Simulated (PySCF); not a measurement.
Input file:

```
{"job": {"kind": "inter", "xc": "wB97M-D3(BJ)", "basis": "def2-SVPD", "pairs": false}, "charge": 0, "multiplicity": 1, "parts": [{"atoms": "0-3", "charge": 0, "multiplicity": 1}, {"atoms": "4-12", "charge": 0, "multiplicity": 1}]}
Cl     0.939447     1.102731     1.679724
B     -0.474158    -0.042293     1.778027
Cl     0.018773    -1.807086     1.697503
Cl    -1.790639     0.390669     0.596374
C     -2.358615    -0.510614     3.507765
O     -1.106008     0.155116     3.243142
C     -0.201601     0.046550     4.362215
H     -2.176671    -1.586943     3.621651
H     -3.012395    -0.315073     2.656510
H     -2.768436    -0.075028     4.424895
H      0.058306    -1.008970     4.513572
H      0.684854     0.633379     4.116777
H     -0.716451     0.461080     5.235156
```

Run with:

```sh
OMP_NUM_THREADS=1 python cluster_run.py task.json out
```

Geometry: PBE0-D3(BJ)/def2-SVPD.

Level of theory: PySCF 2.14.0, wB97M-D3(BJ)/def2-SVPD, SCF density, gas phase.

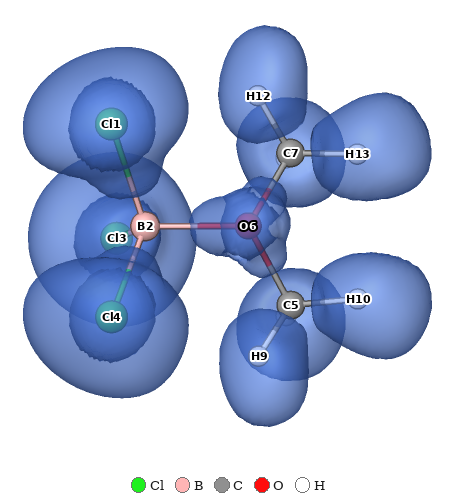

C$_{2}$H$_{6}$BCl$_{3}$O. Isosurface of the electron localisation function at 0.75 (blue), seen at a tilt. Core shells and regions of very low density are left out.

Describe the localisation domains.

The ELF exceeds this value in six regions around hydrogen nuclei, three regions on Cl in which the atom's valence shell and bonds are merged and one region on O in which the atom's valence shell and bonds are merged. Profiles from the grid: C–O (1.44 Å): the ELF peaks at about 0.90 between the atoms; a polar covalent bond. B–O (1.61 Å): the ELF peaks at about 0.90 between the atoms; a polar covalent bond.

Time and hardware: the PySCF run behind this (13 atoms in its input) took 85 s on one thread of Arm Neoverse V1, with a peak memory of 0.86 GiB. The host was shared with other jobs.
